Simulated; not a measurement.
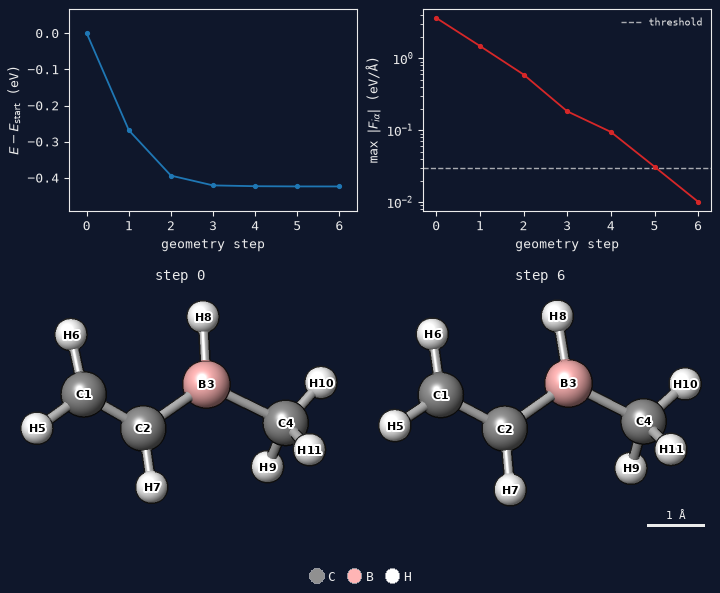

First and last geometry of a relaxation of C₃H₇B (coarse preliminary run), with the history of the run. A ball-and-stick model, seen at a tilt.

The start comes from a force field.

Theory: RKS PBE-D4/def2-SVP. Settings: force threshold 0.03 eV/Å; at most 200 steps.

### Did the run converge, and what did it change?

It converged. The largest move after the best rigid fit is that of H8, 0.11 Å. Largest moves by element: H 0.11 Å, C 0.06 Å, B 0.04 Å. Among the contacts that change: B3–C4 1.647 → 1.570 Å, C1–C2 1.294 → 1.355 Å, C4–H10 1.045 → 1.106 Å, C2–H7 1.069 → 1.108 Å. Bond angles that change, for instance: C4–B3–H8 113.5° → 121.3°, C2–B3–H8 123.0° → 116.7°, B3–C4–H9 103.5° → 109.6°. Over 6 geometry steps the energy falls by 0.424 eV. Largest force component: 3.7 eV/Å at the start, 0.01 eV/Å at the end.

```json
{"step": "0", "E − E(0), eV": "0.0000", "largest force component, eV/Å": "3.6530"}
{"step": "1", "E − E(0), eV": "-0.2684", "largest force component, eV/Å": "1.4890"}
{"step": "2", "E − E(0), eV": "-0.3939", "largest force component, eV/Å": "0.5968"}
{"step": "3", "E − E(0), eV": "-0.4209", "largest force component, eV/Å": "0.1837"}
{"step": "4", "E − E(0), eV": "-0.4232", "largest force component, eV/Å": "0.0949"}
{"step": "5", "E − E(0), eV": "-0.4238", "largest force component, eV/Å": "0.0312"}
{"step": "6", "E − E(0), eV": "-0.4239", "largest force component, eV/Å": "0.0101"}
```

The run behind this (11 atoms in its input) took 8 s on 2 threads (processor not recorded). The program was a development build.
